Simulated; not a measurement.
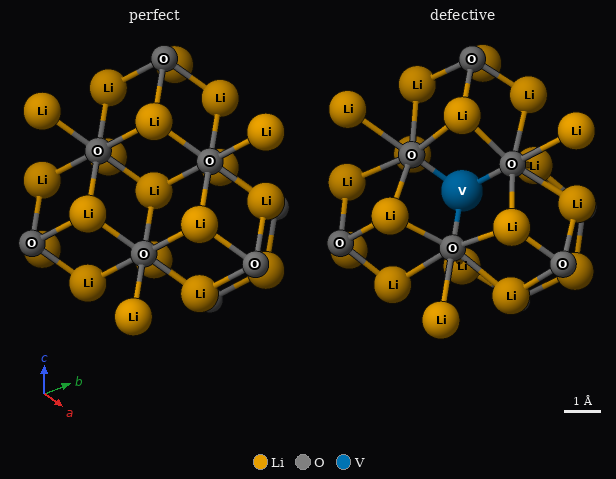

Left: perfect Li2O. Right: the same region with one point defect, after relaxing the atoms in a supercell of 96 sites. Style: ball-and-stick. Shown: the atoms within 4.6 Å of one point, in a slice 3.4 Å thick across the line of sight, from a free direction.

Level of theory: DFT, PBEsol, PAW, plane waves. (plane-wave cutoff 420 eV; k-point mesh 1 × 1 × 1; mesh shifted by (0.25, 0.25, 0.25); collinear spin) Fermi-Dirac smearing of 0.01 eV. A uniform background neutralises the charged cell. The axes drawn are those of the host's conventional cell.

> What kind of defect was made?

A lithium atom is replaced by vanadium.

The charge state of the cell is +3.

> How does the lattice respond?

In the host the Li atom has 4 O at 1.98 Å, 6 Li at 2.29 Å; the V atom ends with 4 O at 1.79 Å. Of the host's atoms, a lithium atom moves furthest from its site, by 0.20 Å. The cell's net moment is 1.00 μB.

Limits of the set-up: the cell is charged, on a uniform background, and energies carry no finite-size correction.

Time and hardware: the PBEsol relaxation behind this (96 atoms in its input) took 5.8 s on one NVIDIA GB200 GPU, with 8 threads of Arm Neoverse V2. The machine was shared, and the program was a development build.
